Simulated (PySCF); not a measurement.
# ClH13N2Si5 (SMILES [SiH3]N[SiH2][SiH2]N([SiH3])[SiH2]Cl): what the fields show

Input

```
{"job": {"kind": "nmr", "xc": "PBE0", "basis": "pcSseg-1"}, "charge": 0, "multiplicity": 1}
Si     3.761283    -0.073369     0.426549
N      2.721430    -0.221294    -0.951320
Si     1.019744    -0.568463    -1.052125
Si    -0.069846     0.721393     0.503899
N     -1.794819     0.417051     0.325110
Si    -2.701760     1.201734    -0.945914
Si    -2.533244    -0.745265     1.363904
Cl    -4.194526    -1.431889     0.478052
H      4.053080    -1.373684     1.043569
H      3.072704     0.791378     1.382346
H      5.003180     0.515730    -0.077004
H      3.220739    -0.413778    -1.805174
H      0.695678    -0.291683    -2.464666
H      0.805155    -2.026014    -0.892277
H      0.198549     0.414928     1.920305
H      0.069246     2.181636     0.398350
H     -3.968385     1.676861    -0.393825
H     -2.918319     0.248042    -2.035007
H     -1.883728     2.321347    -1.404309
H     -2.927367    -0.134954     2.631328
H     -1.637716    -1.883361     1.547737
```

Run with:

```sh
OMP_NUM_THREADS=1 python probes_run.py task.json out
```

Geometry: GFN2-xTB.

These are results of PySCF, PBE0/pcSseg-1, SCF density, gas phase, non-relativistic, not measurements.

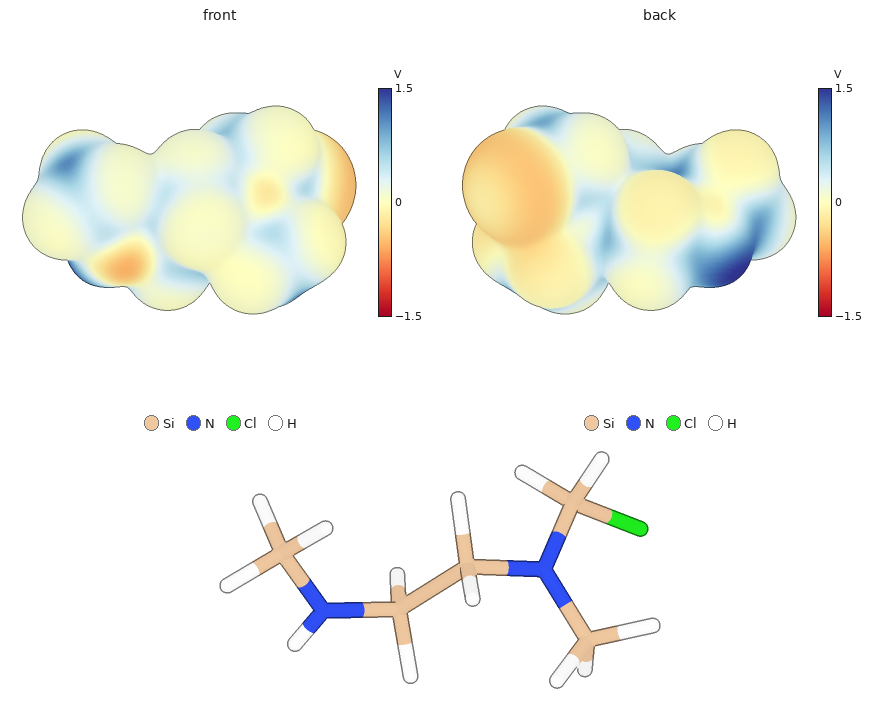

Figure 1. The electrostatic potential painted on the density surface at 0.001 e/bohr³, seen from the front and from behind; red is negative and blue positive. The bare structure is drawn below in the same view.

### Describe the electrostatic potential map.

The most negative region (about −0.5 V, or −12 kcal/mol for a unit charge) lies over N2 and Cl8, the most positive (about +1.4 V, or +32 kcal/mol for a unit charge) over H12.

### What dipole moment does the calculation give?

Its dipole moment is 1.91 D.

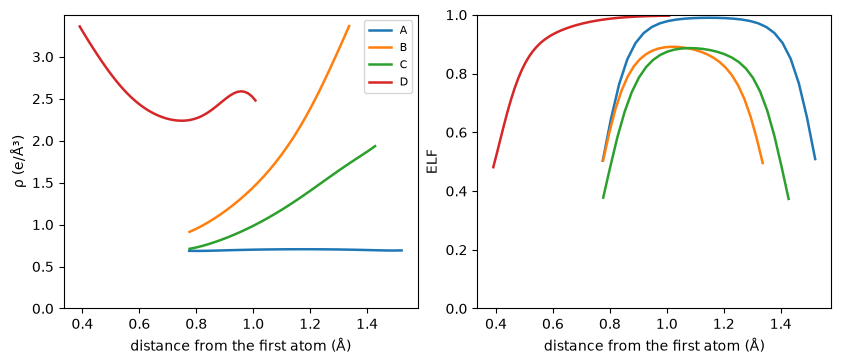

Figure 2. Electron density and ELF along straight lines between neighbouring atoms. The curves leave out the atomic cores.

### Which curve belongs to which contact (N–H, Si–Cl, Si–N and Si–Si)? The first atom named is at distance zero.

Curve A: Si–Si (2.30 Å): the density is about 0.71 e/Å³ at the midpoint; the ELF peaks at about 1 between the atoms (a covalent bond). Curve B: Si–N (1.72 Å): the density is about 1.1 e/Å³ at the midpoint; the ELF peaks at about 0.90 between the atoms; a polar covalent bond. Curve C: Si–Cl (2.00 Å): ρ is about 0.99 e/Å³ halfway; the ELF peaks at about 0.90 between the atoms; a shared but strongly polarised pair. Curve D: N–H (1.01 Å): ρ is about 2.8 e/Å³ halfway; the ELF climbs to about 1 towards the hydrogen, as it does in any bond to H; a covalent bond by its length.

Cost: the PBE0/pcSseg-1 NMR shielding run behind this (21 atoms in its input) took 89 s of wall time on one thread of Arm Neoverse V1, with a peak memory of 1.1 GiB. The host was shared with other jobs.
